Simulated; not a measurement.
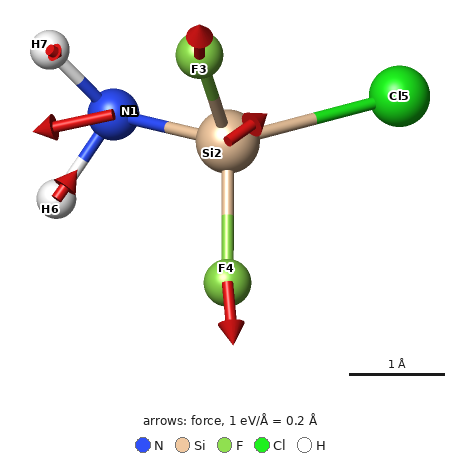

Starting geometry of SiNH2ClF2 with the computed forces as red arrows. A ball-and-stick model, seen at a tilt.

The run was meant to prepare an end point of a later path (inversion) calculation, from a guessed geometry; whether the relaxed structure still is that end point isn't judged here.

Level of theory: RKS PBE0/cc-pVDZ.

The input:
```yaml
crystal:
  periodic: [false, false, false]
  atoms:
    - { symbol: "N", position_ang: [-0.6836, 0.4076, 0.7468] }
    - { symbol: Si, position_ang: [0.3422, -0.4864, -0.171] }
    - { symbol: F, position_ang: [1.5799, -0.7929, 0.7324] }
    - { symbol: F, position_ang: [-0.3339, -1.8108, -0.6014] }
    - { symbol: Cl, position_ang: [0.8941, 0.5836, -1.8297] }
    - { symbol: H, position_ang: [-1.55022, -0.19509, 0.94863] }
    - { symbol: H, position_ang: [-0.27264, 0.51442, 1.70036] }
basis:
  gaussian: { orbitals: cc-pVDZ }
hamiltonian:
  xc: pbe0
relax:
  f_tol: 0.015
  max_steps: 40
```

Run as
```bash
dft run input.yaml --threads 1 --pin off --max-ram 2048MiB --backend cpu --events-out ev --progress --plain --runs-dir out
```

What follows when this structure is relaxed?

Answer. It isn't relaxed: the largest force vector, on N1, is 4.55 eV/Å. The final displacements follow the starting forces only in part (cosine between the two patterns 0.36). Over 8 accepted moves (9 points after the start) the energy falls by 55.6 kJ/mol. The largest force component goes from 3.3 to 0.013 eV/Å. The line search rejected the trial step at point 7 of the run, counted from 0. The atom that moves furthest after the best rigid fit is N1 (0.50 Å). By element the largest moves are N 0.50 Å, H 0.39 Å, F 0.28 Å, Cl 0.15 Å, Si 0.11 Å. Near-neighbour distances that change, for instance: Si2–F4 1.548 → 1.623 Å, Si2–F3 1.563 → 1.623 Å, N1–Si2 1.641 → 1.702 Å, N1–H6 1.075 → 1.016 Å. Among the angles between lasting bonds that change: Si2–N1–H6 107.7° → 117.3°, H6–N1–H7 101.7° → 110.5°, Si2–N1–H7 108.7° → 117.4°.

Time and hardware: the PBE0/cc-pVDZ relaxation behind this (7 atoms in its input) took 47 s (wall time) on one thread of Arm Neoverse V2. The host was shared, so the time is rough. The program was a development build.
